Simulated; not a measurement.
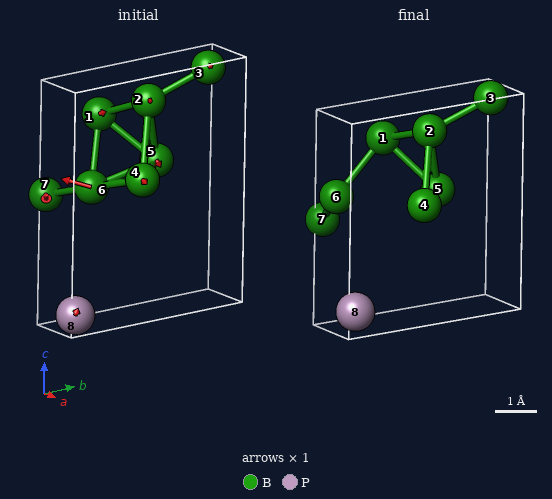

The structure of a crystal of B7P (a generated structure, set up in P1) (coarse preliminary run) before (left) and after (right) a relaxation, at one scale. The red arrows give the displacements (the part carried along by the change of the cell is left out), at their true length.

A ball-and-stick model of the cell of the calculation, seen slightly off an axis.

These are results of an electronic-structure code, DFT PBE, scalar-relativistic, plane waves, PAW, not measurements. Set-up: plane-wave cutoff 420 eV; k-point mesh 6 × 4 × 4; occupations gaussian; smearing width 0.1 eV; no spin polarisation; cell and atoms relaxed; force threshold 0.04 eV/Å; at most 70 steps.

**Describe what moved and what it gained.**

The atom that moves furthest relative to the cell is B6 (0.82 Å roughly along [0 −3 1]). By element the largest moves are B 0.82 Å, P 0.23 Å. The volume changes by −10.9 %, with a 3.093 → 3.126 Å (+1.1 %), b 4.361 → 4.364 Å (+0.1 %), c 6.180 → 5.430 Å (−12.1 %), α 76.5° → 78.4°, β 86.5° → 87.4°, γ 70.4° → 69.7°. Among the contacts that change: B2–B6 3.143 → 2.249 Å, B4–B6 1.902 → 2.749 Å, B7–P8 2.788 → 1.943 Å, B5–B6 2.714 → 1.901 Å. New near contacts form: B7–P8 (2.79 → 1.94 Å). Among the angles between lasting bonds that change: B4–B6–B7 175.0° → 112.8°, B5–B7–B6 105.4° → 63.9°, B4–B7–B6 66.6° → 101.0°. The space group stays P1 (No. 1). After 14 accepted moves (16 points after the start) the energy has fallen by 192 meV per atom. The largest force component goes from 0.59 to 0.011 eV/Å. Pressure: 1.22 GPa at the start and −0.09 GPa at the end. The line search rejected the trial step at point 12 of the run, counted from 0. The SCF was repeated once at an unchanged geometry on a basis and grid sized afresh for the cell, which shifted the energy by 0.6 meV per atom at most. The run took 2.7 min on 1 thread of Arm Neoverse V1 (shared host), peak memory 0.34 GiB.
